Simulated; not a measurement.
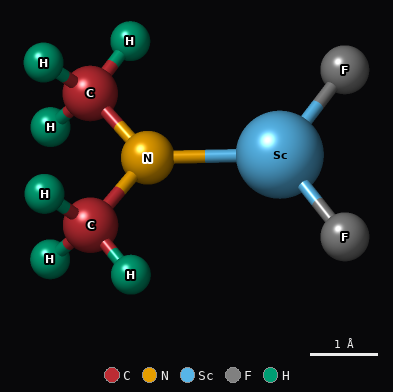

C$_{2}$H$_{6}$F$_{2}$NSc, before the relaxation. Style: ball-and-stick. Shown at a tilt.

The start comes from GFN2-xTB.

Level of theory: RKS PBE0-D4/def2-TZVP.

The input:
```yaml
crystal:
  periodic: [false, false, false]
  atoms:
    - {symbol: C, position_ang: [-0.568230, -0.778840, 1.083160]}
    - {symbol: N, position_ang: [-0.015260, 0.023770, -0.016670]}
    - {symbol: C, position_ang: [1.229410, -0.616130, -0.465040]}
    - {symbol: Sc, position_ang: [-0.803040, 1.691090, -0.752500]}
    - {symbol: F, position_ang: [-0.077720, 2.605350, -2.101630]}
    - {symbol: F, position_ang: [-2.304600, 2.422060, -0.125320]}
    - {symbol: H, position_ang: [0.150760, -0.837800, 1.915870]}
    - {symbol: H, position_ang: [-0.771250, -1.807130, 0.743690]}
    - {symbol: H, position_ang: [-1.500730, -0.335420, 1.450150]}
    - {symbol: H, position_ang: [1.670160, -0.055820, -1.297510]}
    - {symbol: H, position_ang: [1.032250, -1.648750, -0.794610]}
    - {symbol: H, position_ang: [1.958250, -0.662400, 0.360430]}
basis:
  gaussian: {orbitals: def2-TZVP}
hamiltonian: {xc: pbe0, dispersion: d4}
relax: {f_tol: 0.005, max_steps: 150}
```

Command:
```bash
dft run in.yaml --threads 4 --pin off --events-out ev --progress --plain --max-ram 11315MiB
```

**What does the optimiser find from here?**

The largest moves after the best rigid fit, 0.23 Å, are those of F5 and F6. Largest moves by element: F 0.23 Å, H 0.08 Å, C 0.04 Å, Sc 0.04 Å, N 0.02 Å. Near-neighbour distances that change, for instance: Sc4–H10 3.077 → 2.994 Å, Sc4–H9 3.073 → 2.993 Å, Sc4–F5 1.784 → 1.857 Å, C1–N2 1.470 → 1.444 Å. Bond angles that change, for instance: F5–Sc4–F6 113.5° → 125.1°, N2–Sc4–F5 123.3° → 117.5°, C1–N2–C3 108.0° → 112.1°. The energy falls by 4.72 kcal/mol in 4 geometry steps. Largest force component: 1.6 eV/Å at the start, 0.0033 eV/Å at the end. Cost: 27 s on 4 threads of Arm Neoverse V2, with other jobs on the host.

The structure at the end:

```xyz
12

C    -0.5875   -0.7414    1.0786
N    -0.0061    0.0133   -0.0062
C     1.2174   -0.5822   -0.4886
Sc   -0.7891    1.6584   -0.7394
F     0.1122    2.4872   -2.1356
F    -2.3730    2.2638    0.0178
H     0.0957   -0.8107    1.9381
H    -0.8299   -1.7705    0.7746
H    -1.5129   -0.2734    1.4287
H     1.6409    0.0047   -1.3096
H     1.0532   -1.6043   -0.8608
H     1.9792   -0.6449    0.3025
```

The end point in the same view:

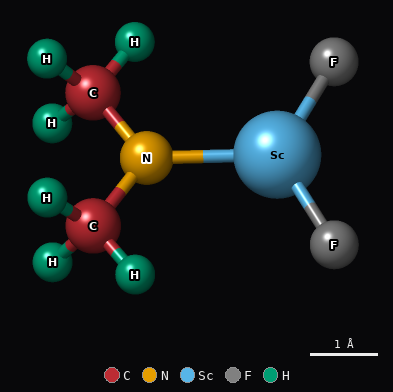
